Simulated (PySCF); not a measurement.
C2H7GeNO (SMILES CN[C](=O)[GeH3])

Input file:

```
{"job": {"kind": "uv", "xc": "PBE0", "basis": "def2-SVPD", "nstates": 8, "ntriplets": 3}, "charge": 0, "multiplicity": 1}
C     -2.081380     0.106099    -0.176986
N     -0.651670     0.300351    -0.248082
C      0.235125    -0.493257     0.376196
O     -0.075627    -1.446768     1.056257
Ge     2.154358    -0.013520     0.110073
H     -2.496771    -0.072883    -1.170293
H     -2.568042     0.978190     0.263288
H     -2.260170    -0.764148     0.452149
H     -0.307530     1.074379    -0.796707
H      2.878889    -1.078536    -0.643555
H      2.312614     1.271373    -0.662062
H      2.861403     0.138036     1.413695
```

Launched as:

```sh
OMP_NUM_THREADS=1 python probes_run.py task.json out
```

Geometry: GFN2-xTB.

Level of theory: PySCF, PBE0/def2-SVPD, SCF density, gas phase.

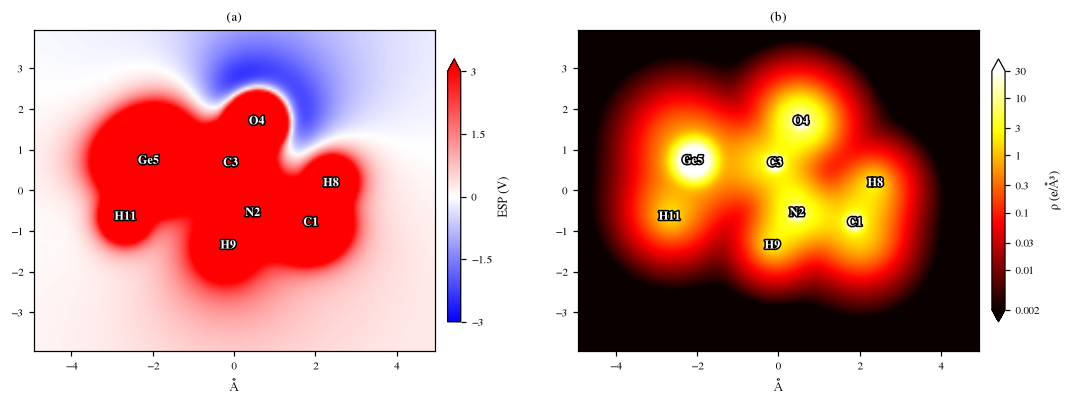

Figure 1. (a) electrostatic potential; (b) total electron density on the plane of atoms O4, C3 and Ge5.

Read the bonding off the picture.

Answer. The plane passes through C, N, O, Ge and H nuclei. C–O (1.21 Å): ρ at the midpoint is about 3.3 e/Å³. C–N (1.34 Å): ρ at the midpoint is about 2.4 e/Å³. C–Ge (2.00 Å): ρ at the midpoint is about 0.85 e/Å³. N–H (1.01 Å): the density is about 2.9 e/Å³ at the midpoint. C–N (1.44 Å): ρ at the midpoint is about 1.9 e/Å³. In this plane, outside the dense part of the molecule, the potential is most negative (−2.4 V) near O4.

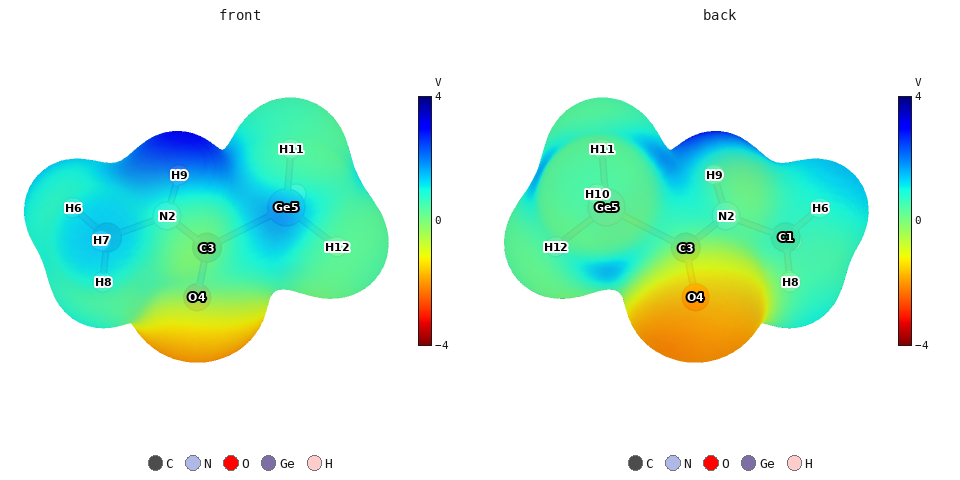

Figure 2. The molecular electrostatic potential painted on the density surface at 0.004 e/bohr³, seen from the front and from behind; the colour scale runs from red (negative) to blue (positive).

Describe the electrostatic potential map.

Answer. The most negative region (about −2.1 V) lies over O4, the most positive (about +3.0 V) over H9. O4 is a likely acceptor of a hydrogen bond.

What dipole moment does the calculation give?

Answer. Its dipole moment is 3.66 D.

Cost: the TDDFT PBE0/def2-SVPD run behind this (12 atoms in its input) took 30 s on one thread of Arm Neoverse V1, with a peak memory of 0.69 GiB. The host was shared, so the time is rough.
